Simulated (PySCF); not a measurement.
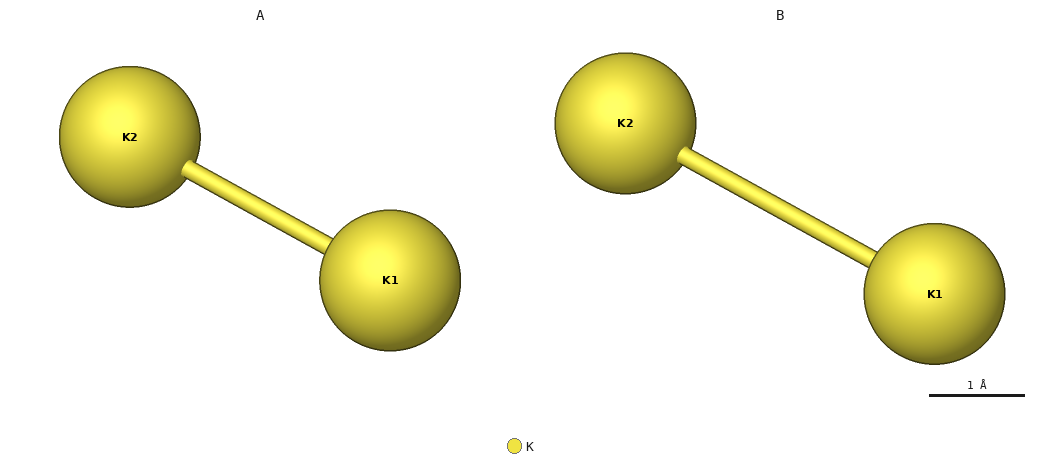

Two geometries of K$_{2}$, drawn at one scale. One is the start of a relaxation, the other its converged end. The picture is a ball-and-stick view, seen from a free direction.

Theory: PBE0-D3(BJ)/def2-SVP geometry optimisation, gas phase in PySCF. 

Which of the two is the end point?

Answer. Structure B is the relaxed one. The start comes from GFN2-xTB. After 4 geometry steps the energy has fallen by 3.58 kcal/mol. The largest moves after the best rigid fit, 0.32 Å, are those of K1 and K2. Near-neighbour distances that change, for instance: K1–K2 3.390 → 4.024 Å.

The PBE0-D3(BJ)/def2-SVP geometry optimisation behind this (2 atoms in its input) took 2.9 s of wall time on one thread (processor not recorded).
